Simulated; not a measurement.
# B3As: from a guess to a relaxed structure

The task: take a trial cell of B3As to zero force and stress.

Computed with an electronic-structure code (DFT PBE, scalar-relativistic, plane waves, PAW, unless a step's input says otherwise).

### 1 Starting point

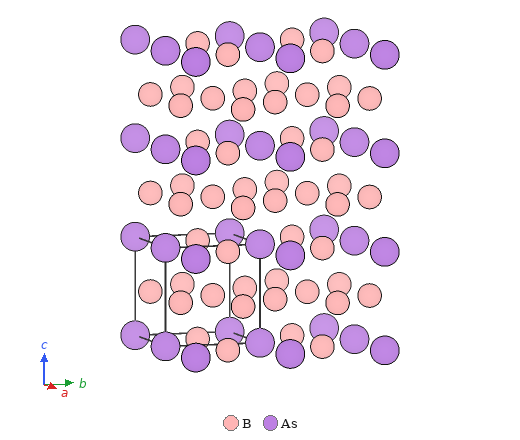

Start, viewed slightly off an axis; boron pink, arsenic purple. 2×2×3 cells are drawn. Atoms on the faces are drawn again on the opposite ones.

Coordinates:

```cif
data_structure
_symmetry_space_group_name_H-M 'Pm-3m'
_symmetry_Int_Tables_number 221
_cell_length_a 3.5390
_cell_length_b 3.5390
_cell_length_c 3.5390
_cell_angle_alpha 90.000
_cell_angle_beta 90.000
_cell_angle_gamma 90.000
_cell_volume 44.32
loop_
_atom_site_label
_atom_site_type_symbol
_atom_site_symmetry_multiplicity
_atom_site_Wyckoff_symbol
_atom_site_fract_x
_atom_site_fract_y
_atom_site_fract_z
_atom_site_occupancy
B1 B 3 c 0.00000 0.50000 0.50000 1
As1 As 1 a 0.00000 0.00000 0.00000 1
```

A structure generator made this guess: species swapped into a database cell of GdPd3 (Pm-3m, No. 221), with As on the Gd sites and B on the Pd sites. The dimensions are guesses.

### 2 The guess as it stands, on a coarse mesh

The input, input.yaml:

```yaml
crystal:
  lattice:
    - [3.53896219, 0.0, 0.0]
    - [0.0, 3.53896219, 0.0]
    - [0.0, 0.0, 3.53896219]
  atoms:
    - { symbol: B, position: [0.0, 0.5, 0.5] }
    - { symbol: B, position: [0.5, 0.0, 0.5] }
    - { symbol: B, position: [0.5, 0.5, 0.0] }
    - { symbol: As, position: [0.0, 0.0, 0.0] }
basis:
  ecutwfc: 420
kpoints:
  mp_grid: { grid: [6, 6, 6] }
hamiltonian:
  xc: pbe
scf:
  occupations: { method: gaussian, width: 0.1 }
  lower_state_search: "off"
output:
  forces: true
  stress: true
  eigenvalues: true
```

Started as:

```bash
$ dft run input.yaml --threads 1 --pin off --max-ram 2560MiB --backend cpu --events-out ev --progress --plain --runs-dir out
```

Output (excerpt; [...] marks lines left out):

```text
[...]
SCF converged after 6 iterations
Free energy (F): -5315.669505 eV
[...]
E sigma→0 (E₀):  -5315.662659 eV
Entropy (-TS):   -0.013692 eV (-3.423 meV/atom)
Fermi energy:    10.641225 eV
[...]
--- Forces (eV/Å), atoms counted from 1 ---
  atom   1  B      0.00000000    -0.00000000     0.00000000
  atom   2  B      0.00000000    -0.00000000    -0.00000000
  atom   3  B      0.00000000     0.00000000    -0.00000000
  atom   4  As     0.00000000    -0.00000000     0.00000000
[...]
--- Stress (GPa, compression-positive) ---
      -11.596072       0.000000       0.000000
        0.000000     -11.596072       0.000000
        0.000000       0.000000     -11.596072
  P = ⅓ Tr σ = -11.5961 GPa (-115.961 kbar)
--- Band table (eV; the first three rows and the last of 20) ---
  k-point 0: bands = ["-26.0150", "-26.0150", "-26.0082", "-26.0082", "-26.0082", "-4.8189", "5.4604", "5.4604", "5.4604", "5.9953", "8.0273", "8.0273", "13.6981", "13.6981", "13.6981", "14.3180"]
[...]
```

Run time: 3.1 s. Hardware: 1 thread of Intel Xeon at 2.50GHz (Skylake/Cascade Lake), shared host; peak memory 0.31 GiB.

Read-out: pressure -11.6 GPa, largest force 0.00 eV/Å, gap on this mesh none (metal). A cheap, loose relaxation comes first.

### 3 Rough relaxation on the coarse mesh

Changes to input.yaml since step 2:

```diff
@@ -23 +23,6 @@
   eigenvalues: true
+relax:
+  adjacent_minimum: "off"
+  f_tol: 0.04
+  max_steps: 70
+  cell: { stress_tol: 0.4 }
```

Started as:

```bash
$ dft run input.yaml --threads 1 --pin off --max-ram 2560MiB --backend cpu --events-out ev --progress --plain --runs-dir out
```

Output:

```text
Warning: RAYON_NUM_THREADS=1 ignored (pool sized by the plan → 1); use --threads N
Engine: dft, x86_64-unknown-linux-gnu
Pseudopotentials: kind: paw
Pseudopotential: B, paw, valence charge 3, recommended cutoff 420 eV (normal), B.paw
Pseudopotential: As, paw, valence charge 15, recommended cutoff 420 eV (normal), As.paw
Functional definition: PBE
  parameter kappa = 0.804
  parameter beta = 0.06672455060314922
  exchange = pbe_x(kappa = kappa, mu = beta*pi^2/3)
  correlation = pbe_c(beta = beta)
Crystal: 4 atoms, lattice volume = 44.323 Å³
Basis set: ecut = 420 eV, 847 PW (Γ), exchange–correlation on 48×48×48 points (8 copies of the dense FFT grid, shifted against one another)
Bands: 16, of which v1, the nominal top of the filled ones, is band 12 counted from 1 (11 counted from 0)
Symmetry: 48 space group operations
Space group: Pm-3m (ITA 221), of the structure as read, at distance tolerance 3.5e-5 Å
k-points: 20 of 216
Non-local potential: B, projectors of the file, l = 0: 2, l = 1: 2, l = 2: 1
Non-local potential: As, projectors of the file, l = 0: 2, l = 1: 2, l = 2: 3, l = 3: 1
PAW form: soft (Blöchl's): semilocal exchange-correlation on the pseudo side does not see the compensation charge
PAW one-centre angular grid: B, 110 points (default); XC on 64 Gauss nodes
PAW one-centre angular grid: As, 590 points (default); XC on 64 Gauss nodes
Initial density: superposition of atomic densities (neutral atoms: chi_scale 0, normalization atom), corrected by the library's trained network
Initial wavefunctions: pseudopotential atomic-orbital guess
Functional: x = pbe(κ = 0.804, μ = 0.2195149727645171), c = pbe(β = 0.06672455060314922)
SCF iter   1: F=—  HF=-5315.669688 eV  |F-HF|=—  |Δ(HF+E_count)|=         —  Δρ=3.51e-3  dr2=2.82e-3  ethr=1.77e-3  ⟨swp⟩=5.0  Hψ=1436  notcnv=0
preconditioner: auto → none  [metal: Δε(μ)=0.077 eV  Ē_g=8.449 eV  σ=0.100 eV  W_gap=0.41  n_scr=6 (ndim 8)  ℏωp=20.9 eV  f_vac=0.000  D(μ)=2.75/eV (n_scr^D=26)  sad-step TF]
SCF iter   2: F=—  HF=-5315.669470 eV  |F-HF|=—  |Δ(HF+E_count)|=   2.18e-4  Δρ=2.17e-3  dr2=1.13e-3  ethr=1.17e-5  ⟨swp⟩=2.4  Hψ=651  notcnv=0
SCF iter   3: F=—  HF=-5315.669630 eV  |F-HF|=—  |Δ(HF+E_count)|=   1.60e-4  Δρ=4.60e-4  dr2=1.94e-4  ethr=4.70e-6  ⟨swp⟩=2.0  Hψ=555  notcnv=0
SCF iter   4: F=—  HF=-5315.669504 eV  |F-HF|=—  |Δ(HF+E_count)|=   1.26e-4  Δρ=1.15e-4  dr2=4.11e-6  ethr=8.10e-7  ⟨swp⟩=2.0  Hψ=561  notcnv=0
SCF iter   5: F=—  HF=-5315.669505 eV  |F-HF|=—  |Δ(HF+E_count)|=   6.09e-7  Δρ=4.65e-5  dr2=4.00e-7  ethr=1.71e-8  ⟨swp⟩=2.0  Hψ=563  notcnv=0
SCF iter   6: F=-5315.669505 eV  HF=-5315.669505 eV  |F-HF|=3.63e-8  |Δ(HF+E_count)|=   1.57e-7  Δρ=5.45e-6  dr2=9.97e-9  ethr=4.17e-10  ⟨swp⟩=5.2  Hψ=1416  notcnv=0
SCF 1 converged in 6 iterations: F = -5315.669505 eV  dr2 = 9.97e-9
relax step   1: F+E_penalty+E_count = -5315.66950463 eV  Δ(F+E_penalty+E_count) = +0.000e0 eV  max|allowed force component| = 2.950e-30 eV/Å  Δτ_max = 0.0000 Å  P = -11.596 GPa  Ω = 44.323 Å³  (6 SCF iters, dr2 threshold 1.00e-7 eV, accepted)
Crystal: 4 atoms, lattice volume = 39.560 Å³
Basis set: ecut = 420 eV, 751 PW (Γ), exchange–correlation on 48×48×48 points (8 copies of the dense FFT grid, shifted against one another)
Initial density: handed on by an earlier stage of this run
Initial wavefunctions: those handed on with the density
iter 1 solved again at ethr=4.34e-5 eV; its pass at ethr=3.10e-3 eV (dr2=1.04e-2 eV) is discarded
SCF iter   1: F=—  HF=-5315.914801 eV  |F-HF|=—  |Δ(HF+E_count)|=         —  Δρ=4.66e-3  dr2=1.06e-2  ethr=4.34e-5  ⟨swp⟩=1.0  Hψ=2015  notcnv=0
preconditioner: auto → none  [insulator: Δε(μ)=0.189 eV  Ē_g=9.141 eV  σ=0.100 eV  W_gap=0.80  n_scr=6 (ndim 8)  ℏωp=22.1 eV  f_vac=0.000  D(μ)=1.54/eV (n_scr^D=18)  ε∞_Penn≈6.8]
SCF iter   2: F=—  HF=-5315.911819 eV  |F-HF|=—  |Δ(HF+E_count)|=   2.98e-3  Δρ=1.75e-3  dr2=1.00e-3  ethr=4.34e-5  ⟨swp⟩=2.0  Hψ=418  notcnv=0
SCF iter   3: F=—  HF=-5315.911672 eV  |F-HF|=—  |Δ(HF+E_count)|=   1.47e-4  Δρ=2.58e-4  dr2=1.52e-5  ethr=4.18e-6  ⟨swp⟩=2.2  Hψ=492  notcnv=0
SCF iter   4: F=—  HF=-5315.911696 eV  |F-HF|=—  |Δ(HF+E_count)|=   2.44e-5  Δρ=4.43e-5  dr2=1.17e-6  ethr=6.33e-8  ⟨swp⟩=2.0  Hψ=562  notcnv=0
iter 5 did not close the SCF: its close was put off for the readings that it lacked (scf_convergence_deferred on its scf_iter line)
SCF iter   5: F=-5315.911695 eV  HF=-5315.911695 eV  |F-HF|=2.74e-8  |Δ(HF+E_count)|=   1.13e-6  Δρ=6.22e-6  dr2=9.44e-9  ethr=4.88e-9  ⟨swp⟩=2.0  Hψ=556  notcnv=0
SCF iter   6: F=-5315.911695 eV  HF=-5315.911695 eV  |F-HF|=3.18e-11  |Δ(HF+E_count)|=   1.20e-8  Δρ=1.38e-6  dr2=2.67e-10  ethr=3.93e-11  ⟨swp⟩=1.1  Hψ=965  notcnv=0
the search or the solves at the SCF's close seem to have found levels that the self-consistency loop had missed (the run counts 1). By its estimate they hold under 1e-12 electrons; where the run keeps them, the occupations were computed again with them
SCF 2 converged in 6 iterations: F = -5315.911695 eV  dr2 = 2.67e-10
relax step   2: F+E_penalty+E_count = -5315.91169484 eV  Δ(F+E_penalty+E_count) = -2.422e-1 eV  max|allowed force component| = 1.775e-30 eV/Å  Δτ_max = 0.0000 Å  P = -2.861 GPa  Ω = 39.560 Å³  energy of the carried Pulay correction = +3.577e-3 eV  (6 SCF iters, dr2 threshold 4.00e-7 eV, accepted)
Crystal: 4 atoms, lattice volume = 38.217 Å³
Basis set: ecut = 420 eV, 739 PW (Γ), exchange–correlation on 48×48×48 points (8 copies of the dense FFT grid, shifted against one another)
iter 1 solved again at ethr=5.36e-6 eV; its pass at ethr=3.10e-3 eV (dr2=1.29e-3 eV) is discarded
SCF iter   1: F=—  HF=-5315.921670 eV  |F-HF|=—  |Δ(HF+E_count)|=         —  Δρ=1.74e-3  dr2=1.31e-3  ethr=5.36e-6  ⟨swp⟩=1.1  Hψ=1969  notcnv=0
preconditioner: auto → none  [metal: Δε(μ)=0.034 eV  Ē_g=9.387 eV  σ=0.100 eV  W_gap=0.18  n_scr=6 (ndim 8)  ℏωp=22.5 eV  f_vac=0.000  D(μ)=1.96/eV (n_scr^D=18)]
SCF iter   2: F=—  HF=-5315.921291 eV  |F-HF|=—  |Δ(HF+E_count)|=   3.79e-4  Δρ=6.63e-4  dr2=1.44e-4  ethr=5.36e-6  ⟨swp⟩=2.1  Hψ=428  notcnv=0
SCF iter   3: F=—  HF=-5315.921276 eV  |F-HF|=—  |Δ(HF+E_count)|=   1.50e-5  Δρ=7.02e-5  dr2=1.03e-6  ethr=5.98e-7  ⟨swp⟩=2.1  Hψ=467  notcnv=0
iter 4 did not close the SCF: its close was put off for the readings that it lacked (scf_convergence_deferred on its scf_iter line)
SCF iter   4: F=-5315.921277 eV  HF=-5315.921277 eV  |F-HF|=3.76e-7  |Δ(HF+E_count)|=   7.70e-7  Δρ=1.62e-5  dr2=1.41e-7  ethr=4.27e-9  ⟨swp⟩=2.0  Hψ=566  notcnv=0
iter 5 did not close the SCF: its close was put off for the readings that it lacked (scf_convergence_deferred on its scf_iter line)
SCF iter   5: F=-5315.921277 eV  HF=-5315.921277 eV  |F-HF|=2.36e-9  |Δ(HF+E_count)|=   1.58e-7  Δρ=2.28e-6  dr2=9.84e-10  ethr=5.89e-10  ⟨swp⟩=2.0  Hψ=558  notcnv=0
SCF iter   6: F=-5315.921277 eV  HF=-5315.921277 eV  |F-HF|=5.46e-11  |Δ(HF+E_count)|=  6.06e-10  Δρ=5.36e-7  dr2=4.59e-11  ethr=4.10e-12  ⟨swp⟩=1.0  Hψ=962  notcnv=0
SCF 3 converged in 6 iterations: F = -5315.921277 eV  dr2 = 4.59e-11
relax step   3: F+E_penalty+E_count = -5315.92127700 eV  Δ(F+E_penalty+E_count) = -9.582e-3 eV  max|allowed force component| = 6.574e-31 eV/Å  Δτ_max = 0.0000 Å  P = +0.898 GPa  Ω = 38.217 Å³  energy of the carried Pulay correction = +4.661e-3 eV  (6 SCF iters, dr2 threshold 4.00e-7 eV, accepted)
Crystal: 4 atoms, lattice volume = 38.529 Å³
iter 1 solved again at ethr=3.41e-7 eV; its pass at ethr=3.10e-3 eV (dr2=8.18e-5 eV) is discarded
SCF iter   1: F=—  HF=-5315.921894 eV  |F-HF|=—  |Δ(HF+E_count)|=         —  Δρ=4.31e-4  dr2=8.17e-5  ethr=3.41e-7  ⟨swp⟩=2.0  Hψ=1897  notcnv=0
preconditioner: auto → none  [metal: Δε(μ)=0.069 eV  Ē_g=9.339 eV  σ=0.100 eV  W_gap=0.36  n_scr=6 (ndim 8)  ℏωp=22.4 eV  f_vac=0.000  D(μ)=1.73/eV (n_scr^D=18)]
SCF iter   2: F=—  HF=-5315.921886 eV  |F-HF|=—  |Δ(HF+E_count)|=   7.40e-6  Δρ=1.61e-4  dr2=8.33e-6  ethr=3.40e-7  ⟨swp⟩=2.0  Hψ=421  notcnv=0
iter 3 did not close the SCF: its close was put off for the readings that it lacked (scf_convergence_deferred on its scf_iter line)
SCF iter   3: F=-5315.921885 eV  HF=-5315.921885 eV  |F-HF|=2.71e-8  |Δ(HF+E_count)|=   1.60e-6  Δρ=1.84e-5  dr2=6.80e-8  ethr=3.47e-8  ⟨swp⟩=2.3  Hψ=489  notcnv=0
iter 4 did not close the SCF: its close was put off for the readings that it lacked (scf_convergence_deferred on its scf_iter line)
SCF iter   4: F=-5315.921885 eV  HF=-5315.921885 eV  |F-HF|=2.55e-8  |Δ(HF+E_count)|=   5.69e-8  Δρ=4.30e-6  dr2=8.94e-9  ethr=2.84e-10  ⟨swp⟩=2.0  Hψ=566  notcnv=0
iter 5 did not close the SCF: its close was put off for the readings that it lacked (scf_convergence_deferred on its scf_iter line)
SCF iter   5: F=-5315.921885 eV  HF=-5315.921885 eV  |F-HF|=2.42e-10  |Δ(HF+E_count)|=   1.08e-8  Δρ=6.15e-7  dr2=9.35e-11  ethr=3.72e-11  ⟨swp⟩=2.0  Hψ=558  notcnv=0
SCF iter   6: F=-5315.921885 eV  HF=-5315.921885 eV  |F-HF|=1.82e-12  |Δ(HF+E_count)|=  7.28e-11  Δρ=1.35e-7  dr2=3.13e-12  ethr=1.00e-12  ⟨swp⟩=1.0  Hψ=946  notcnv=0
SCF 4 converged in 6 iterations: F = -5315.921885 eV  dr2 = 3.13e-12
relax step   4: F+E_penalty+E_count = -5315.92188494 eV  Δ(F+E_penalty+E_count) = -6.079e-4 eV  max|allowed force component| = 4.848e-31 eV/Å  Δτ_max = 0.0000 Å  P = -0.009 GPa  Ω = 38.529 Å³  energy of the carried Pulay correction = +4.406e-3 eV  (6 SCF iters, dr2 threshold 4.00e-7 eV, accepted)
Initial wavefunctions: pseudopotential atomic-orbital guess (no wavefunctions were taken with the density)
iter 1 solved again at ethr=1.05e-8 eV; its pass at ethr=3.10e-3 eV (dr2=2.53e-6 eV) is discarded
SCF iter   1: F=—  HF=-5315.918740 eV  |F-HF|=—  |Δ(HF+E_count)|=         —  Δρ=1.74e-4  dr2=1.26e-6  ethr=1.05e-8  ⟨swp⟩=3.2  Hψ=2403  notcnv=0
preconditioner: auto → none  [metal: Δε(μ)=0.069 eV  Ē_g=9.338 eV  σ=0.100 eV  W_gap=0.36  n_scr=6 (ndim 8)  ℏωp=22.4 eV  f_vac=0.000  D(μ)=1.75/eV (n_scr^D=18)]
SCF iter   2: F=—  HF=-5315.918762 eV  |F-HF|=—  |Δ(HF+E_count)|=   2.20e-5  Δρ=9.17e-5  dr2=4.54e-7  ethr=5.26e-9  ⟨swp⟩=2.0  Hψ=564  notcnv=0
SCF iter   3: F=—  HF=-5315.918765 eV  |F-HF|=—  |Δ(HF+E_count)|=   2.21e-6  Δρ=2.83e-5  dr2=3.80e-8  ethr=1.89e-9  ⟨swp⟩=2.0  Hψ=464  notcnv=0
iter 4 did not close the SCF: its close was put off for the readings that it lacked (scf_convergence_deferred on its scf_iter line)
SCF iter   4: F=-5315.918765 eV  HF=-5315.918765 eV  |F-HF|=1.23e-9  |Δ(HF+E_count)|=   2.35e-7  Δρ=2.83e-6  dr2=9.29e-10  ethr=1.58e-10  ⟨swp⟩=2.0  Hψ=567  notcnv=0
iter 5 did not close the SCF: its close was put off for the readings that it lacked (scf_convergence_deferred on its scf_iter line)
SCF iter   5: F=-5315.918765 eV  HF=-5315.918765 eV  |F-HF|=5.46e-12  |Δ(HF+E_count)|=   1.32e-9  Δρ=1.82e-7  dr2=8.26e-12  ethr=3.87e-12  ⟨swp⟩=2.9  Hψ=583  notcnv=0
SCF iter   6: F=-5315.918765 eV  HF=-5315.918765 eV  |F-HF|=9.09e-13  |Δ(HF+E_count)|=  2.73e-12  Δρ=2.25e-8  dr2=5.50e-14  ethr=1.00e-12  ⟨swp⟩=1.9  Hψ=777  notcnv=0
SCF 5 converged in 6 iterations: F = -5315.918765 eV  dr2 = 5.50e-14
relax step   5: F+E_penalty+E_count = -5315.91876486 eV  Δ(F+E_penalty+E_count) = +3.120e-3 eV  max|allowed force component| = 3.287e-31 eV/Å  Δτ_max = 0.0000 Å  P = -0.070 GPa  Ω = 38.529 Å³  stress off target by 6.98e-2 GPa  SCF on the basis re-selected at this cell (its energy is not comparable with the rows above)  (6 SCF iters)
basis re-selected at this cell: Δ(F+E_penalty+E_count) = +3.120e-3 eV, ΔP = -0.061 GPa vs the last step (what re-selecting the basis moved, of the pressure what is left beyond the Pulay correction that the steps carried, after the strain that the cell walked since its last selection, with what the two solves' SCF thresholds leave and, on support functions, any second-order correction that the steps lacked; it is no measure of the basis error at this ecutwfc). This SCF's stress stands 6.98e-2 GPa from its target on what of the cell is left free (relax.cell.stress_tol is 4.00e-1 GPa) and its largest allowed force component is 3.29e-31 eV/Å (relax.f_tol is 4.00e-2 eV/Å): within both
SCF converged after 6 iterations
Free energy (F): -5315.918765 eV
Harris-Foulkes:  -5315.918765 eV  (|F-HF|=9.09e-13)
Internal energy: -5315.910033 eV  (E = F + TS)
E sigma→0 (E₀):  -5315.914399 eV
Entropy (-TS):   -0.008732 eV (-2.183 meV/atom)
Fermi energy:    12.830351 eV
--- Per-component energies (eV) ---
  E_band       = -151.609389
  E_kinetic    = 230.152998
  E_local      = -1707.187356  (includes V_loc(G=0)·N_el)
  E_nonlocal   = -630.193467
  E_hartree    = 960.406924
  E_xc         = -172.102142
  E_vxc        = -189.334432  (∫ρ·V_xc dr)
  E_paw        = -2070.495995  (= ΣΔE_a)
  E_vpaw       = 224.139016  (= ΣTr[D̂ρ^β])
  E_aug_tail   = 0.000001  (compensation charges beyond the density's cutoff)
  E_ewald      = -1926.490997
  E_smearing   = -0.008732  (= −TS)
  E_closure    = 0.000000  (closes the sum)
  Σ components = -5315.918765   (vs F -5315.918765, Δ=0.00e0)
--- Forces (eV/Å), atoms counted from 1 ---
  atom   1  B     -0.00000000    -0.00000000     0.00000000
  atom   2  B     -0.00000000    -0.00000000    -0.00000000
  atom   3  B     -0.00000000    -0.00000000    -0.00000000
  atom   4  As    -0.00000000     0.00000000     0.00000000
  max |Σ_I F_I| component: 1.15e-30 eV/Å
--- Stress (GPa, compression-positive) ---
       -0.069782      -0.000000      -0.000000
       -0.000000      -0.069782       0.000000
       -0.000000       0.000000      -0.069782
  P = ⅓ Tr σ = -0.0698 GPa (-0.698 kbar)
--- Band table (eV; the first three rows and the last of 20) ---
  k-point 0: bands = ["-23.8935", "-23.8935", "-23.8815", "-23.8815", "-23.8815", "-4.0343", "6.8459", "6.8459", "6.8459", "8.6173", "10.2291", "10.2291", "16.0291", "16.0291", "16.0291", "17.0055"]
  k-point 1: bands = ["-23.8934", "-23.8907", "-23.8825", "-23.8825", "-23.8815", "-3.7273", "4.4491", "7.1963", "7.1963", "9.3843", "10.4601", "12.5975", "14.8565", "14.8565", "15.2571", "15.9650"]
  k-point 2: bands = ["-23.8933", "-23.8851", "-23.8845", "-23.8845", "-23.8813", "-2.8605", "1.7504", "8.2285", "8.2285", "10.1964", "11.1454", "12.3330", "12.3330", "13.7364", "14.0404", "16.5304"]
  k-point 19: bands = ["-23.8890", "-23.8890", "-23.8890", "-23.8759", "-23.8759", "2.1101", "4.5001", "4.5001", "4.5001", "6.2618", "6.7526", "6.7526", "6.7526", "20.4459", "20.4459", "20.4459"]
--- Relaxed structure (4 steps of the walk, 4 accepted, 1 SCFs on fresh bases) ---
  F+E_penalty+E_count = -5315.91876486 eV   max|allowed force component| = 3.287e-31 eV/Å   (the final SCF, on the basis selected at the relaxed cell)
  cell:  # Å, volume = 38.5291 Å³
    - [3.377507909504461, -1.283953296258157e-34, -2.5679065925163148e-34]
    - [3.209883240645393e-34, 3.377507909504461, -1.2839532962581572e-34]
    - [-7.0617431294198645e-34, -1.2839532962581572e-34, 3.377507909504461]
  atoms:
    - { symbol: B, position: [-4.251621487523863e-36, 0.5, 0.5] }
    - { symbol: B, position: [0.5, -1.3463468043817953e-36, 0.5] }
    - { symbol: B, position: [0.5, 0.5, 1.417207162507149e-36] }
    - { symbol: As, position: [-4.251621487519015e-36, -2.12581074374524e-37, -1.9840900275099235e-36] }
```

Run time: 11 s. Hardware: 1 thread of Intel Xeon at 2.50GHz (Skylake/Cascade Lake), shared host; peak memory 0.33 GiB.

The steps of the relaxation:

| step | energy from step 1 (eV/cell) | largest force component (eV/Å) | pressure (GPa) | volume (Å³) |
| --- | --- | --- | --- | --- |
| 1 | 0.0000 | 0.0000 | -11.60 | 44.32 |
| 2 | -0.2422 | 0.0000 | -2.86 | 39.56 |
| 3 | -0.2518 | 0.0000 | 0.90 | 38.22 |
| 4 | -0.2524 | 0.0000 | -0.01 | 38.53 |
| 5 | -0.2493 | 0.0000 | -0.07 | 38.53 |

Step 1 is the start. Step 5 repeats the geometry before it on a plane-wave basis chosen anew for that cell, so its energy need not be comparable with the rows above.

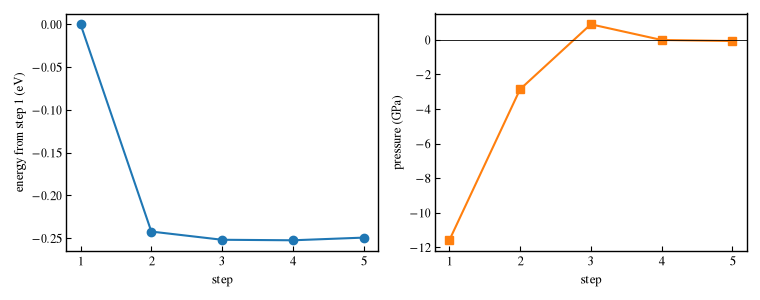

Energy and pressure along the relaxation.

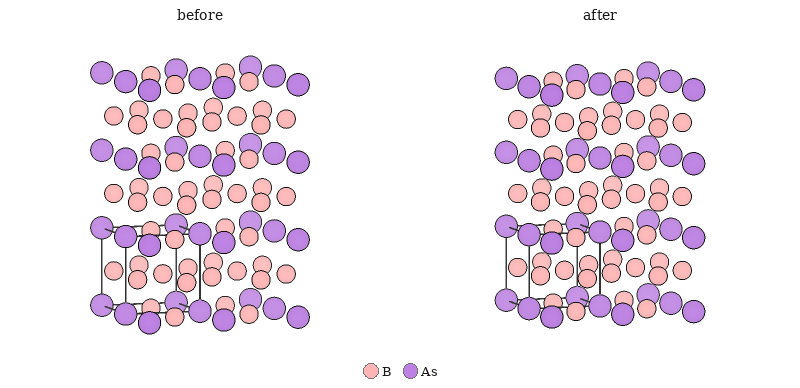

The structure before (left) and after (right) the relaxation, drawn at the same scale.

|  | before | after | change |
| --- | --- | --- | --- |
| a (Å) | 3.539 | 3.378 | -4.6 % |
| b (Å) | 3.539 | 3.378 | -4.6 % |
| c (Å) | 3.539 | 3.378 | -4.6 % |
| volume (Å³/atom) | 11.08 | 9.63 | -13.1 % |
| shortest distance (Å) | 2.502 | 2.388 | -4.6 % |
| space group (0.01 Å) | Pm-3m | Pm-3m | same |

The run keeps the 48 symmetry operations of the start, so it could not have lowered the symmetry.

(Part 1 of 2 ends here.)
